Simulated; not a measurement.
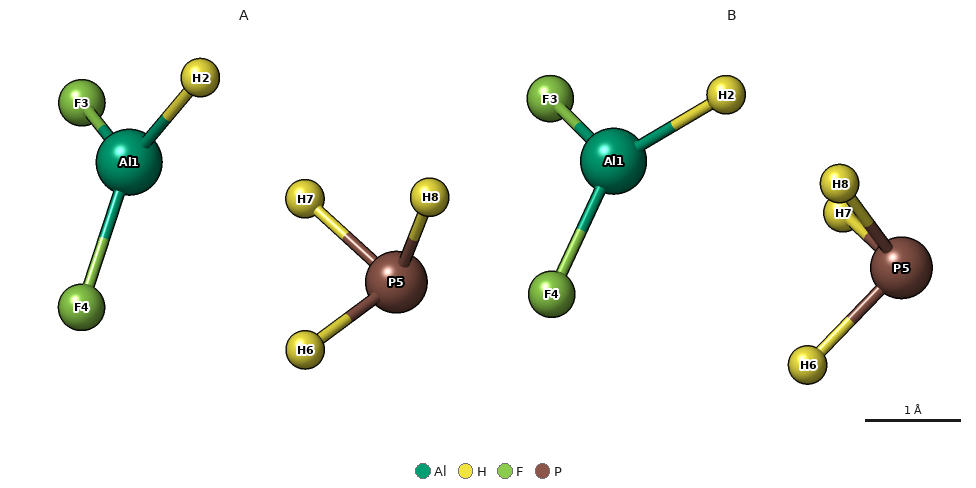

Two geometries of AlPH4F2, drawn at one scale. One is the start of a relaxation, the other its converged end. Style: ball-and-stick. Shown at a tilt.

All numbers below come from RKS B3LYP/6-31G* in the program. Set-up: no spin polarisation; force threshold 0.03 eV/Å; at most 50 steps.

Which one is relaxed?

Answer. Structure A is the relaxed one. The run was meant to prepare an end point of a later path (reaction) calculation, from a guessed geometry; whether the relaxed structure still is that end point isn't judged here. The atom that moves furthest after the best rigid fit is H8 (0.85 Å). By element the largest moves are H 0.85 Å, P 0.36 Å, F 0.36 Å, Al 0.08 Å. Near-neighbour distances that change, for instance: Al1–P5 3.479 → 3.422 Å, Al1–H2 1.560 → 1.565 Å, P5–H8 1.429 → 1.424 Å. Over 15 geometry steps the energy falls by 4.59 kcal/mol. Largest force component: 0.54 eV/Å at the start, 0.028 eV/Å at the end. The forces were under the threshold at step 11 (counted from 0), but the run went on from there.

The B3LYP/6-31G* relaxation behind this (8 atoms in its input) took 50 s of wall time on one thread of AMD EPYC 7R43 (Zen 3), with a peak memory of 0.17 GiB. The host was shared with other jobs. The program was a development build.
